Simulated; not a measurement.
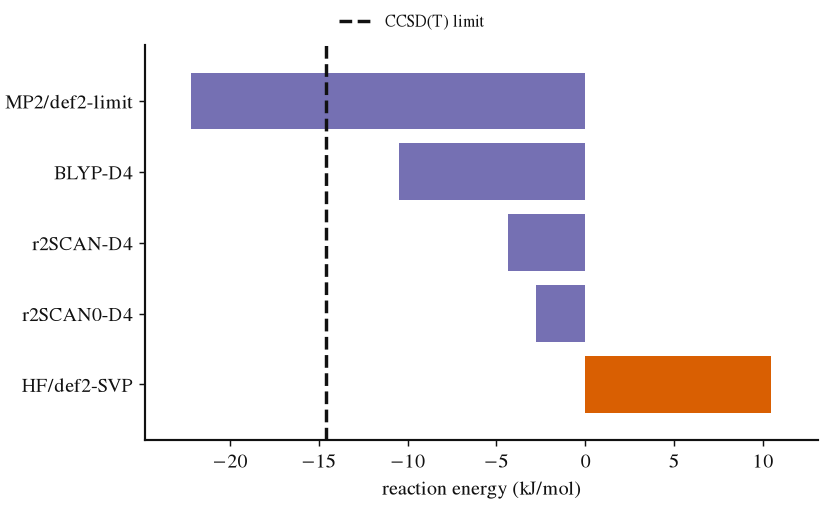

Electronic reaction energy of CBrClFI (FC(Cl)(Br)I) + HI (I) → CBrFI₂ (FC(Br)(I)I) + HCl (Cl) (SMILES in brackets) at several levels (functionals in def2-TZVPP unless a basis is named), isolated molecules at PBE0-D4 triple-zeta geometries, minima by their frequencies, no zero-point or thermal terms. The line is frozen-core CCSD(T) at the basis limit (MP2 extrapolated from triple and quadruple zeta, plus CCSD(T) less MP2 in a smaller set). The distance of HF/def2-SVP to the limit includes basis error. Core potentials past Kr. The limit lies 5.5 kJ/mol from CCSD(T)/def2-TZVPP, so the line itself is uncertain by a part of that.

### What range do the values span, the line included?

From −22.2 kJ/mol (MP2/def2-limit) to 10.5 kJ/mol (HF/def2-SVP).

### What do zero-point energy and temperature add?

Zero-point change 1.2 kJ/mol; at 298.15 K and 1 bar the CCSD(T) limit plus thermal terms gives an enthalpy of reaction of −12.2 and a free energy of −12.5 kJ/mol (harmonic PBE0-D4 modes, ideal gas).

Note: no scalar relativity up to krypton; outer-core shells are correlated without core-valence functions, which makes the correlated values less sure; spin-orbit coupling is left out, and with I it can shift these values.
